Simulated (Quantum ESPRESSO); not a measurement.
# Run report: BeB, band-structure run (part 1 of 2)

- system: BeB (F-43m, 2 atoms in the cell)
- method: Kohn-Sham DFT of a periodic cell, LDA, JTH 2.0 LDA, no spin polarisation (Quantum ESPRESSO 7.5)

The structure was made by swapping elements on the sites of another compound; it need not be a known phase.

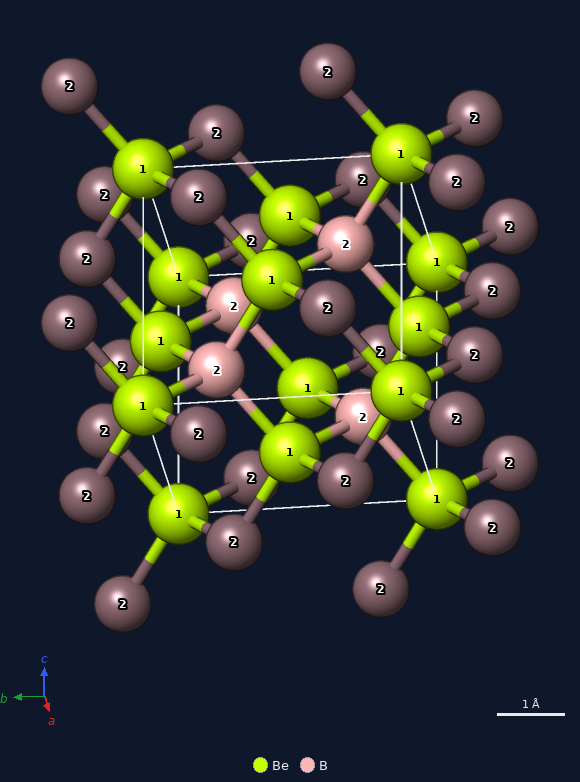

*The structure as given in the input (ball-and-stick view of the cell 4 times as large as that of the calculation, set on its symmetry axes, seen at an oblique angle; neighbours outside the cell are drawn fainter; atoms are numbered from 1 in the order of the input). An atom can appear more than once, as a periodic image.*

**Input**
```
&CONTROL
  calculation = 'scf'
  prefix = 'pwscf'
  outdir = './tmp'
  pseudo_dir = './pseudo'
  tprnfor = .true.
  tstress = .true.
  disk_io = 'low'
/
&SYSTEM
  ibrav = 0
  nat = 2
  ntyp = 2
  ecutwfc = 36
  ecutrho = 216
  nbnd = 9
  occupations = 'smearing'
  smearing = 'mp'
  degauss = 0.00734986
/
&ELECTRONS
  conv_thr = 4d-10
  electron_maxstep = 120
  mixing_beta = 0.5
/
ATOMIC_SPECIES
Be     9.0122 Be.LDA_PW-JTH.UPF
B     10.8100 B.LDA_PW-JTH.UPF
CELL_PARAMETERS angstrom
   0.0000000000    1.9666366700    1.9666366700
   1.9666366700    0.0000000000    1.9666366700
   1.9666366700    1.9666366700    0.0000000000
ATOMIC_POSITIONS crystal
Be     0.0000000000    0.0000000000    0.0000000000
B      0.2500000000    0.2500000000    0.2500000000
K_POINTS automatic
12 12 12 0 0 0
```

**File bands.in**
```
&CONTROL
  calculation = 'bands'
  prefix = 'pwscf'
  outdir = './tmp'
  pseudo_dir = './pseudo'
  disk_io = 'low'
  verbosity = 'high'
/
&SYSTEM
  ibrav = 0
  nat = 2
  ntyp = 2
  ecutwfc = 36
  ecutrho = 216
  nbnd = 9
  occupations = 'smearing'
  smearing = 'mp'
  degauss = 0.00734986
/
&ELECTRONS
  conv_thr = 1d-08
  electron_maxstep = 120
  mixing_beta = 0.5
  diago_full_acc = .true.
/
ATOMIC_SPECIES
Be     9.0122 Be.LDA_PW-JTH.UPF
B     10.8100 B.LDA_PW-JTH.UPF
CELL_PARAMETERS angstrom
   0.0000000000    1.9666366700    1.9666366700
   1.9666366700    0.0000000000    1.9666366700
   1.9666366700    1.9666366700    0.0000000000
ATOMIC_POSITIONS crystal
Be     0.0000000000    0.0000000000    0.0000000000
B      0.2500000000    0.2500000000    0.2500000000
K_POINTS crystal
60
 0.0000000000  0.0000000000  0.0000000000 1
 0.0625000000  0.0000000000  0.0625000000 1
 0.1250000000  0.0000000000  0.1250000000 1
 0.1875000000  0.0000000000  0.1875000000 1
 0.2500000000  0.0000000000  0.2500000000 1
 0.3125000000  0.0000000000  0.3125000000 1
 0.3750000000  0.0000000000  0.3750000000 1
 0.4375000000  0.0000000000  0.4375000000 1
 0.5000000000  0.0000000000  0.5000000000 1
 0.5000000000  0.0625000000  0.5625000000 1
 0.5000000000  0.1250000000  0.6250000000 1
 0.5000000000  0.1875000000  0.6875000000 1
 0.5000000000  0.2500000000  0.7500000000 1
 0.4375000000  0.3125000000  0.7500000000 1
 0.3750000000  0.3750000000  0.7500000000 1
 0.3375000000  0.3375000000  0.6750000000 1
 0.3000000000  0.3000000000  0.6000000000 1
 0.2625000000  0.2625000000  0.5250000000 1
 0.2250000000  0.2250000000  0.4500000000 1
 0.1875000000  0.1875000000  0.3750000000 1
 0.1500000000  0.1500000000  0.3000000000 1
 0.1125000000  0.1125000000  0.2250000000 1
 0.0750000000  0.0750000000  0.1500000000 1
 0.0375000000  0.0375000000  0.0750000000 1
 0.0000000000  0.0000000000  0.0000000000 1
 0.0625000000  0.0625000000  0.0625000000 1
 0.1250000000  0.1250000000  0.1250000000 1
 0.1875000000  0.1875000000  0.1875000000 1
 0.2500000000  0.2500000000  0.2500000000 1
 0.3125000000  0.3125000000  0.3125000000 1
 0.3750000000  0.3750000000  0.3750000000 1
 0.4375000000  0.4375000000  0.4375000000 1
 0.5000000000  0.5000000000  0.5000000000 1
 0.5250000000  0.4500000000  0.5250000000 1
 0.5500000000  0.4000000000  0.5500000000 1
 0.5750000000  0.3500000000  0.5750000000 1
 0.6000000000  0.3000000000  0.6000000000 1
 0.6250000000  0.2500000000  0.6250000000 1
 0.5833333333  0.2500000000  0.6666666667 1
 0.5416666667  0.2500000000  0.7083333333 1
 0.5000000000  0.2500000000  0.7500000000 1
 0.5000000000  0.2857142857  0.7142857143 1
 0.5000000000  0.3214285714  0.6785714286 1
 0.5000000000  0.3571428571  0.6428571429 1
 0.5000000000  0.3928571429  0.6071428571 1
 0.5000000000  0.4285714286  0.5714285714 1
 0.5000000000  0.4642857143  0.5357142857 1
 0.5000000000  0.5000000000  0.5000000000 1
 0.4821428571  0.4821428571  0.5357142857 1
 0.4642857143  0.4642857143  0.5714285714 1
 0.4464285714  0.4464285714  0.6071428571 1
 0.4285714286  0.4285714286  0.6428571429 1
 0.4107142857  0.4107142857  0.6785714286 1
 0.3928571429  0.3928571429  0.7142857143 1
 0.3750000000  0.3750000000  0.7500000000 1
 0.6250000000  0.2500000000  0.6250000000 1
 0.5937500000  0.1875000000  0.5937500000 1
 0.5625000000  0.1250000000  0.5625000000 1
 0.5312500000  0.0625000000  0.5312500000 1
 0.5000000000  0.0000000000  0.5000000000 1
```

Machine: 1 thread of AMD EPYC (Zen 5), 16 GiB of memory available, shared host.

Launch command:
```bash
OMP_NUM_THREADS=1 pw.x -in pw.in > pw.out
OMP_NUM_THREADS=1 pw.x -in bands.in > bands.out
```

**Output**
```
This program is part of the open-source Quantum ESPRESSO suite
     for quantum simulation of materials; please cite
         "P. Giannozzi et al., J. Phys.:Condens. Matter 21 395502 (2009);
         "P. Giannozzi et al., J. Phys.:Condens. Matter 29 465901 (2017);
         "P. Giannozzi et al., J. Chem. Phys. 152 154105 (2020);
          URL
     in publications or presentations arising from this work. More details at

     file Be.LDA_PW-JTH.UPF: wavefunction(s)  2P 0P renormalized
     file B.LDA_PW-JTH.UPF: wavefunction(s)  2S 0S 2P 0P renormalized
     Message from routine setup:
     using ibrav=0 with symmetry is DISCOURAGED, use correct ibrav instead

     G-vector sticks info
     --------------------
     sticks:   dense  smooth     PW     G-vecs:    dense   smooth      PW
     Sum         421     271     91                 5577     2975     609

     Using Slab Decomposition

     bravais-lattice index     =            0
     lattice parameter (alat)  =       5.2558  a.u.
     unit-cell volume          =     102.6595 (a.u.)^3
     number of atoms/cell      =            2
     number of atomic types    =            2
     number of electrons       =         7.00
     number of Kohn-Sham states=            9
     kinetic-energy cutoff     =      36.0000  Ry
     charge density cutoff     =     216.0000  Ry
     scf convergence threshold =      4.0E-10
     mixing beta               =       0.5000
     number of iterations used =            8  plain     mixing
     Exchange-correlation= SLA PW NOGX NOGC
                           (   1   4   0   0   0   0   0)

     celldm(1)=   5.255790  celldm(2)=   0.000000  celldm(3)=   0.000000
     celldm(4)=   0.000000  celldm(5)=   0.000000  celldm(6)=   0.000000

     crystal axes: (cart. coord. in units of alat)
               a(1) = (   0.000000   0.707107   0.707107 )
               a(2) = (   0.707107   0.000000   0.707107 )
               a(3) = (   0.707107   0.707107   0.000000 )

     reciprocal axes: (cart. coord. in units 2 pi/alat)
               b(1) = ( -0.707107  0.707107  0.707107 )
               b(2) = (  0.707107 -0.707107  0.707107 )
               b(3) = (  0.707107  0.707107 -0.707107 )

     PseudoPot. # 1 for Be read from file:
     Be.LDA_PW-JTH.UPF
     Pseudo is Projector augmented-wave + core cor, Zval =  4.0
     Generated using ATOMPAW code
     Shape of augmentation charge: SINC**2
     Using radial grid of  888 points,  4 beta functions with:
                l(1) =   0
                l(2) =   0
                l(3) =   1
                l(4) =   1
     Q(r) pseudized with 0 coefficients

     PseudoPot. # 2 for B  read from file:
     B.LDA_PW-JTH.UPF
     Pseudo is Projector augmented-wave + core cor, Zval =  3.0
     Generated using ATOMPAW code
     Shape of augmentation charge: SINC**2
     Using radial grid of  906 points,  4 beta functions with:
                l(1) =   0
                l(2) =   0
                l(3) =   1
                l(4) =   1
     Q(r) pseudized with 0 coefficients

     atomic species   valence    mass     pseudopotential
     Be                4.00     9.01220     Be( 1.00)
     B                 3.00    10.81000     B ( 1.00)

     24 Sym. Ops. (no inversion) found

   Cartesian axes

     site n.     atom                  positions (alat units)
         1        Be     tau(   1) = (   0.0000000   0.0000000   0.0000000  )
         2        B      tau(   2) = (   0.3535534   0.3535534   0.3535534  )

     number of k points=    72  Methfessel-Paxton smearing, width (Ry)=  0.0073
                       cart. coord. in units 2pi/alat
        k(    1) = (   0.0000000   0.0000000   0.0000000), wk =   0.0011574
        k(    2) = (   0.0589256   0.0589256  -0.0589256), wk =   0.0092593
        k(    3) = (   0.1178511   0.1178511  -0.1178511), wk =   0.0092593
        k(    4) = (   0.1767767   0.1767767  -0.1767767), wk =   0.0092593
        k(    5) = (   0.2357023   0.2357023  -0.2357023), wk =   0.0092593
        k(    6) = (   0.2946278   0.2946278  -0.2946278), wk =   0.0092593
        k(    7) = (  -0.3535534  -0.3535534   0.3535534), wk =   0.0046296
        k(    8) = (   0.1178511   0.0000000  -0.0000000), wk =   0.0069444
        k(    9) = (   0.1767767   0.0589256  -0.0589256), wk =   0.0277778
        k(   10) = (   0.2357023   0.1178511  -0.1178511), wk =   0.0277778
        k(   11) = (   0.2946278   0.1767767  -0.1767767), wk =   0.0277778
        k(   12) = (   0.3535534   0.2357023  -0.2357023), wk =   0.0277778
        k(   13) = (  -0.2946278  -0.4124790   0.4124790), wk =   0.0277778
        k(   14) = (  -0.2357023  -0.3535534   0.3535534), wk =   0.0277778
        k(   15) = (  -0.1767767  -0.2946278   0.2946278), wk =   0.0277778
        k(   16) = (  -0.1178511  -0.2357023   0.2357023), wk =   0.0277778
        k(   17) = (  -0.0589256  -0.1767767   0.1767767), wk =   0.0277778
        k(   18) = (  -0.0000000  -0.1178511   0.1178511), wk =   0.0138889
        k(   19) = (   0.2357023   0.0000000  -0.0000000), wk =   0.0069444
        k(   20) = (   0.2946278   0.0589256  -0.0589256), wk =   0.0277778
        k(   21) = (   0.3535534   0.1178511  -0.1178511), wk =   0.0277778
        k(   22) = (   0.4124790   0.1767767  -0.1767767), wk =   0.0277778
        k(   23) = (  -0.2357023  -0.4714045   0.4714045), wk =   0.0277778
        k(   24) = (  -0.1767767  -0.4124790   0.4124790), wk =   0.0277778
        k(   25) = (  -0.1178511  -0.3535534   0.3535534), wk =   0.0277778
        k(   26) = (  -0.0589256  -0.2946278   0.2946278), wk =   0.0277778
        k(   27) = (   0.0000000  -0.2357023   0.2357023), wk =   0.0138889
        k(   28) = (   0.3535534   0.0000000   0.0000000), wk =   0.0069444
        k(   29) = (   0.4124790   0.0589256  -0.0589256), wk =   0.0277778
        k(   30) = (   0.4714045   0.1178511  -0.1178511), wk =   0.0277778
        k(   31) = (  -0.1767767  -0.5303301   0.5303301), wk =   0.0277778
        k(   32) = (  -0.1178511  -0.4714045   0.4714045), wk =   0.0277778
        k(   33) = (  -0.0589256  -0.4124790   0.4124790), wk =   0.0277778
        k(   34) = (   0.0000000  -0.3535534   0.3535534), wk =   0.0138889
        k(   35) = (   0.4714045   0.0000000  -0.0000000), wk =   0.0069444
        k(   36) = (   0.5303301   0.0589256  -0.0589256), wk =   0.0277778
        k(   37) = (  -0.1178511  -0.5892557   0.5892557), wk =   0.0277778
        k(   38) = (  -0.0589256  -0.5303301   0.5303301), wk =   0.0277778
        k(   39) = (  -0.0000000  -0.4714045   0.4714045), wk =   0.0138889
        k(   40) = (   0.5892557   0.0000000  -0.0000000), wk =   0.0069444
        k(   41) = (  -0.0589256  -0.6481812   0.6481812), wk =   0.0277778
        k(   42) = (   0.0000000  -0.5892557   0.5892557), wk =   0.0138889
        k(   43) = (  -0.7071068   0.0000000   0.0000000), wk =   0.0034722
        k(   44) = (   0.2357023   0.1178511   0.0000000), wk =   0.0277778
        k(   45) = (   0.2946278   0.1767767  -0.0589256), wk =   0.0555556
        k(   46) = (   0.3535534   0.2357023  -0.1178511), wk =   0.0555556
        k(   47) = (  -0.2946278  -0.4124790   0.5303301), wk =   0.0555556
        k(   48) = (  -0.2357023  -0.3535534   0.4714045), wk =   0.0277778
        k(   49) = (   0.3535534   0.1178511   0.0000000), wk =   0.0277778
        k(   50) = (   0.4124790   0.1767767  -0.0589256), wk =   0.0555556
        k(   51) = (  -0.2357023  -0.4714045   0.5892557), wk =   0.0555556
        k(   52) = (  -0.1767767  -0.4124790   0.5303301), wk =   0.0555556
        k(   53) = (  -0.1178511  -0.3535534   0.4714045), wk =   0.0555556
        k(   54) = (  -0.0589256  -0.2946278   0.4124790), wk =   0.0555556
        k(   55) = (   0.0000000  -0.2357023   0.3535534), wk =   0.0277778
        k(   56) = (   0.4714045   0.1178511  -0.0000000), wk =   0.0277778
        k(   57) = (  -0.1767767  -0.5303301   0.6481812), wk =   0.0555556
        k(   58) = (  -0.1178511  -0.4714045   0.5892557), wk =   0.0555556
        k(   59) = (  -0.0589256  -0.4124790   0.5303301), wk =   0.0555556
        k(   60) = (   0.0000000  -0.3535534   0.4714045), wk =   0.0277778
        k(   61) = (  -0.1178511  -0.5892557   0.7071068), wk =   0.0277778
        k(   62) = (  -0.0589256  -0.5303301   0.6481812), wk =   0.0555556
        k(   63) = (  -0.0000000  -0.4714045   0.5892557), wk =   0.0277778
        k(   64) = (  -0.7071068   0.1178511  -0.0000000), wk =   0.0138889
        k(   65) = (  -0.2357023  -0.4714045   0.7071068), wk =   0.0277778
        k(   66) = (  -0.1767767  -0.4124790   0.6481812), wk =   0.0555556
        k(   67) = (  -0.1178511  -0.3535534   0.5892557), wk =   0.0277778
        k(   68) = (  -0.1178511  -0.4714045   0.7071068), wk =   0.0277778
        k(   69) = (  -0.0589256  -0.4124790   0.6481812), wk =   0.0555556
        k(   70) = (   0.0000000  -0.3535534   0.5892557), wk =   0.0277778
        k(   71) = (  -0.7071068   0.2357023   0.0000000), wk =   0.0138889
        k(   72) = (  -0.7071068   0.3535534   0.0000000), wk =   0.0069444

     Dense  grid:     5577 G-vectors     FFT dimensions: (  25,  25,  25)

     Smooth grid:     2975 G-vectors     FFT dimensions: (  24,  24,  24)

     Check: negative core charge=   -0.000001

     Initial potential from superposition of free atoms

     starting charge       6.9996, renormalised to       7.0000
     Starting wfcs are   16 randomized atomic wfcs

     Self-consistent Calculation

     iteration #  1     ecut=    36.00 Ry     beta= 0.50
     Davidson diagonalization with overlap
     ethr =  1.00E-02,  avg # of iterations =  3.8

     Threshold (ethr) on eigenvalues was too large:
     Diagonalizing with lowered threshold

     Davidson diagonalization with overlap
     ethr =  5.06E-04,  avg # of iterations =  1.0

     total energy              =     -39.86990326 Ry
     estimated scf accuracy    <       0.03554537 Ry

     iteration #  2     ecut=    36.00 Ry     beta= 0.50
     Davidson diagonalization with overlap
     ethr =  5.08E-04,  avg # of iterations =  1.0

     total energy              =     -39.87223219 Ry
     estimated scf accuracy    <       0.00422346 Ry

     iteration #  3     ecut=    36.00 Ry     beta= 0.50
     Davidson diagonalization with overlap
     ethr =  6.03E-05,  avg # of iterations =  1.8

     total energy              =     -39.87277201 Ry
     estimated scf accuracy    <       0.00018448 Ry

     iteration #  4     ecut=    36.00 Ry     beta= 0.50
     Davidson diagonalization with overlap
     ethr =  2.64E-06,  avg # of iterations =  2.2

     total energy              =     -39.87278582 Ry
     estimated scf accuracy    <       0.00000077 Ry

     iteration #  5     ecut=    36.00 Ry     beta= 0.50
     Davidson diagonalization with overlap
     ethr =  1.10E-08,  avg # of iterations =  2.0

     total energy              =     -39.87278641 Ry
     estimated scf accuracy    <       0.00000014 Ry
```

The LDA band structure behind this (2 atoms in its input) needed 3.1 s of wall time on one thread of AMD EPYC 9R45 (Zen 5). The machine was shared with other jobs, which can slow a run.
